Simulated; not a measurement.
## C2H4AlN2: single-point calculation

The run: single-point calculation of C2H4AlN2, multiplicity 2. Method and program: B3LYP/def2-SVP, UKS.

The geometry was optimised with r2SCAN/def2-SVP.

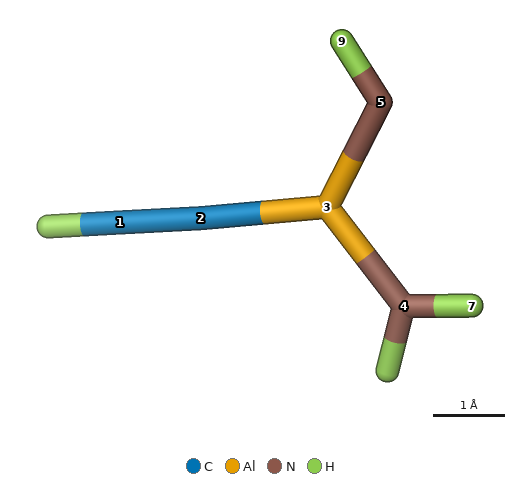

Fig. 1: The structure as given in the input (stick view, seen at a tilt; atoms are numbered from 1 in the order of the input). Sticks mark near contacts.

Key numbers

| quantity | value |
| --- | --- |
| outcome | converged |
| total energy | −430.290541 hartree |
| basis functions | 94 |
| ⟨S²⟩ | 0.754 |
| SCF solution under orbital rotations | stable |
| hardware | 1 thread of Intel Xeon @ 2.50GHz (Skylake/Cascade Lake), 32 GiB of memory available, shared host |
| wall time | 7.2 s |
| peak memory | 0.25 GiB |

The input
```yaml
crystal:
  periodic: [false, false, false]
  atoms:
    - symbol: C
      position_ang: [-2.462076, 1.225087, 0.897758]
    - symbol: C
      position_ang: [-1.428870, 0.685578, 0.517740]
    - symbol: Al
      position_ang: [0.215842, -0.096481, -0.070434]
    - symbol: "N"
      position_ang: [0.245123, -1.820256, -0.457726]
    - symbol: "N"
      position_ang: [1.816298, 0.752401, -0.295467]
    - symbol: H
      position_ang: [-3.370802, 1.696054, 1.231273]
    - symbol: H
      position_ang: [1.076624, -2.308634, -0.777720]
    - symbol: H
      position_ang: [-0.537041, -2.464436, -0.398350]
    - symbol: H
      position_ang: [1.900102, 1.756286, -0.093775]
basis:
  gaussian:
    orbitals: def2-SVP
magnetization:
  spin_polarized: true
  initial_magnetization: 1
hamiltonian:
  xc: {name: B3LYP}
```

Launched with:
```bash
dft run run.yaml --threads 1 --pin off --max-ram 3480MiB --events-out events.jsonl --progress --plain --runs-dir runs
```

Log
```
Functional definition: B3LYP
  name "B3LYP"
  parameter a0 = 0.2
  parameter ax = 0.72
  parameter ac = 0.81
  exchange = (1 - a0 - ax)*slater_x + ax*b88_x + a0*exact_x
  correlation = (1 - ac)*vwn_rpa_c + ac*lyp_c
943 factors; integrals over basis functions are off by at most 1.4e-3 eV
mean field evaluation 1: about -11695.6902 eV, gradient 5.4e1 eV
mean field evaluation 2: about -11675.8047 eV, gradient 7.8e1 eV
mean field evaluation 4: about -11708.5634 eV, gradient 4.2e0 eV
mean field evaluation 8: about -11708.7999 eV, gradient 5.8e-1 eV
mean field evaluation 16: about -11708.8018 eV, gradient 5.8e-4 eV
mean field evaluation 32: about -11708.6911 eV, gradient 1.2e0 eV
mean field -11708.80184050 eV, -430.2905311275 hartree, gradient 2.1e-5 eV, S^2 0.753968; 2 other end points of the search recorded, 0 dependent functions left out
reference -11708.80209942 eV, -430.2905406427 hartree; 22, 21 occupied and 72, 73 virtual orbitals, 943 factors
Total energy: -11708.80209942 eV, -430.2905406427 hartree
```
